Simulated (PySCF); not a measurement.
## Electronic structure of C$_{3}$H$_{8}$BF$_{3}$O$_{2}$Si in real space

```xyz
18

C    -1.7338   -2.0571   -0.0890
O    -0.5167   -1.3521   -0.1847
B    -0.4373   -0.0150   -0.3353
O    -1.5693    0.7254   -0.4331
C    -1.6011    2.1206   -0.5496
Si    1.4565    0.7376   -0.3837
C     2.7127   -0.7147   -0.1378
F     2.5077   -1.3567    1.0227
F     3.9849   -0.2831   -0.1259
F     2.6192   -1.6279   -1.1163
H    -1.8582   -2.6909   -0.9807
H    -1.6936   -2.7097    0.7956
H    -2.5950   -1.3783   -0.0054
H    -0.5971    2.5541   -0.7045
H    -2.0313    2.5648    0.3616
H    -2.2328    2.4024   -1.4055
H     1.8238    1.3849   -1.6810
H     1.7426    1.7172    0.7101
```

Geometry: PBE0-D3(BJ)/def2-SVP.

Computed with PBE0/pcSseg-1, SCF density, gas phase, non-relativistic in PySCF 2.14.0.

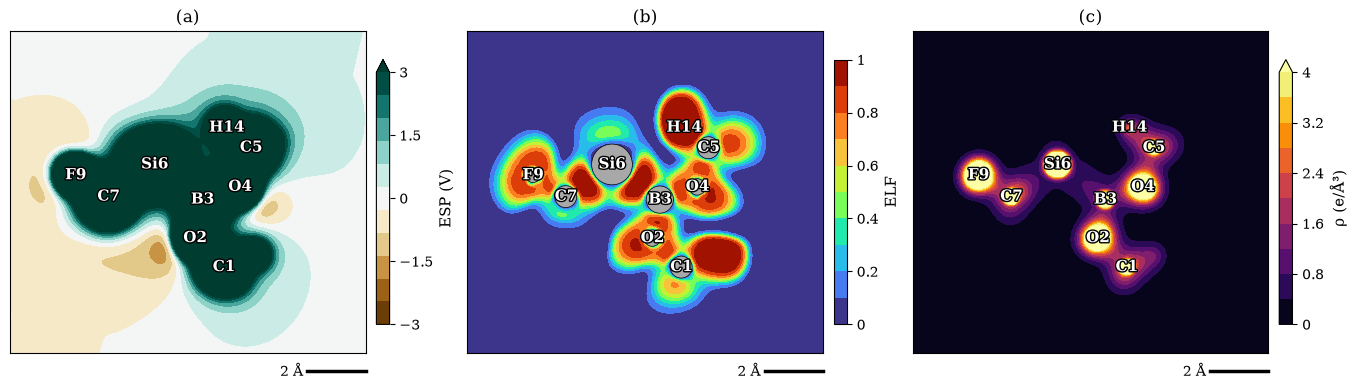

Figure 1. (a) molecular electrostatic potential; (b) ELF; (c) electron density on the plane of atoms Si6, C7 and F9. Grey discs cover the atomic cores in the ELF map.

Interpret the plot.

Answer. The plane passes through C, O, B, Si, F and H nuclei.
C–F (1.34 Å): ρ is about 2.3 e/Å³ halfway; the ELF peaks at about 0.85 between the atoms; a shared but strongly polarised pair.
B–O (1.35 Å): the density is about 2.2 e/Å³ at the midpoint; the ELF peaks at about 0.90 between the atoms; a short, strongly polar bond.
C–O (1.40 Å): ρ is about 2.1 e/Å³ halfway, with its minimum of 1.8 e/Å³ about 0.5 Å from C; the ELF peaks at about 0.90 between the atoms; a polar covalent bond.
C–Si (1.94 Å): ρ is about 0.94 e/Å³ halfway; the ELF peaks at about 1 between the atoms, as expected for a shared electron pair.
Si–B (2.04 Å): ρ at the midpoint is about 0.78 e/Å³; the ELF peaks at about 1 between the atoms (localised, covalent bonding).
The ELF also peaks beside O2, O4 and F9, away from the bonds: lone-pair regions.
In this plane, outside the dense part of the molecule, the potential is most negative (−1.7 V) near O2.

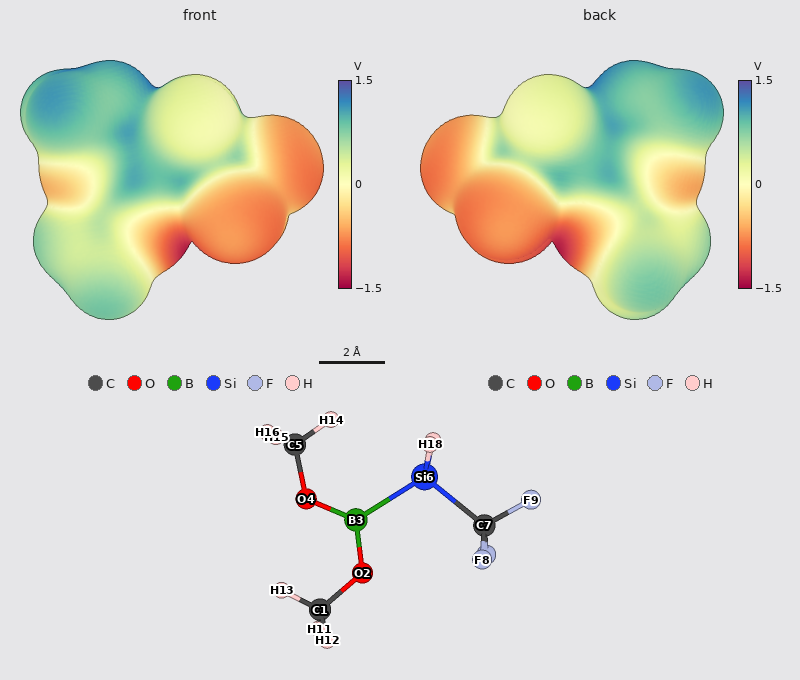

Figure 2. The molecular electrostatic potential painted on the density surface at 0.002 e/bohr³, seen from the front and from behind; the colour scale runs from red (negative) to blue (positive). The bare structure is drawn below in the same view.

Describe the electrostatic potential map.

Answer. The most negative region (about −1.3 V) lies over O2, the most positive (about +1.2 V) over C5, Si6 and H14. O2 is a likely acceptor of a hydrogen bond.

How polar is the molecule by this calculation?

Answer. Its dipole moment is 4.32 D.

The PBE0/pcSseg-1 NMR shielding run behind this (18 atoms in its input) took 88 s of wall time on one thread of Arm Neoverse N1, with a peak memory of 0.99 GiB. The host was shared with other jobs.
